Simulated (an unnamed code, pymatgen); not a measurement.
## Powder indexing, worked

Radiation: Co Kα (mean) X-rays, λ = 1.79026 Å. One phase. Its formula is Mg2CrCu2. Its calculated density is 4.73 g/cm³.

The pattern is calculated, not measured: kinematic powder X-ray diffraction, neutral independent atoms without anomalous dispersion, Lorentz-polarisation factor of an unpolarised beam without monochromator (pymatgen; isotropic B of 0.46 Å² (Cu), 0.5 Å² (Cr) and 0.87 Å² (Mg)). Listed are lines of intensity 1 or more between 0° and 80°.

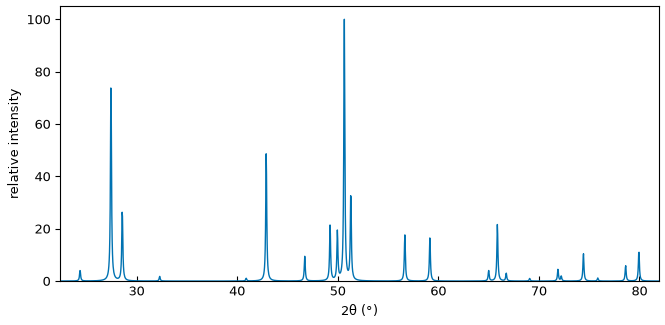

2θ in degrees (relative intensity): 24.383 (4.3), 27.456 (77), 28.580 (27), 32.299 (1.8), 40.899 (1.0), 42.892 (49), 46.723 (9.4), 49.241 (21), 49.967 (19), 50.653 (100), 51.301 (34), 56.671 (18), 59.163 (17), 65.005 (4.0), 65.874 (22), 66.751 (3.0), 69.083 (1.0), 71.895 (4.5), 72.223 (1.8), 74.427 (11), 75.855 (1.2), 78.623 (6.0), 79.940 (12)

Q: What are the crystal system, the lattice parameters and the possible space groups?

A cell with orthorhombic axes accounts for every line: 1/d² = h²/a² + k²/b² + l²/c². Least squares over the listed lines gives 1/a² = 0.058465, 1/b² = 0.038086 and 1/c² = 0.017572 Å⁻².

| 2θ (°) | 1/d² obs | hkl | 1/d² calc |
| --- | --- | --- | --- |
| 24.383 | 0.05566 | 011 | 0.05566 |
| 27.456 | 0.07029 | 002 | 0.07029 |
| 28.580 | 0.07604 | 101 | 0.07604 |
| 32.299 | 0.09655 | 110 | 0.09655 |
| 40.899 | 0.15234 | 020 | 0.15234 |
| 42.892 | 0.16684 | 112 | 0.16684 |
| 46.723 | 0.19624 | 013 | 0.19623 |
| 49.241 | 0.21661 | 103 | 0.21661 |
| 49.967 | 0.22263 | 022 | 0.22263 |
| 50.653 | 0.22838 | 121 | 0.22838 |
| 51.301 | 0.23386 | 200 | 0.23386 |
| 56.671 | 0.28115 | 004 | 0.28115 |
| 59.163 | 0.30415 | 202 | 0.30415 |
| 65.005 | 0.36035 | 031 | 0.36034 |

(The table shows the first 14 lines; the rest index alike.) Cell: a = 4.1357 Å, b = 5.1241 Å, c = 7.5438 Å; volume 159.9 Å³. The axes may be named in another order, which changes the symbols below.

All indices obey h+k+l=2n, so the lattice is body-centred (I). The space group sets no further condition on zones or rows. Absences alone leave I222, I2_12_12_1, I2mm, Im2m, Imm2 and Immm; intensities must choose among them.

Z = ρV/(1.6605 M) = 4.73 × 159.9/(1.6605 × 227.70) = 2.00, so Z = 2.

The pattern was computed from this structure, Mg₂CrCu₂, Immm (no. 71):

```
site  atom    x       y       z
  4h    Cu  1/2  0.2694       0
  2a    Cr    0       0       0
  4j    Mg    0     1/2  0.1986
```

The structure is made up (other elements in a known structure type) and was relaxed with DFT (PBEsol) in that symmetry; it need not be stable.

What the underlying runs cost (Mg2CrCu2), all on 4 threads of Intel Xeon at 2.60GHz (Ice Lake), shared host:

| program | run | level | atoms | k-mesh | cutoff | wall time |
| --- | --- | --- | --- | --- | --- | --- |
| pymatgen | X-ray powder pattern | – | – | – | – | 1.3 s |
| unnamed code | cell relaxation | PBEsol, spin-polarised | 5 | 9×9×9 | 420 eV | 95 s |

[Logs are printed without paths, hosts, clocks, repeated set-up lines and the standing remarks that a program may print on its own settings, such as how far it seeks lower states.]

[A formula made up here can match a known compound.]
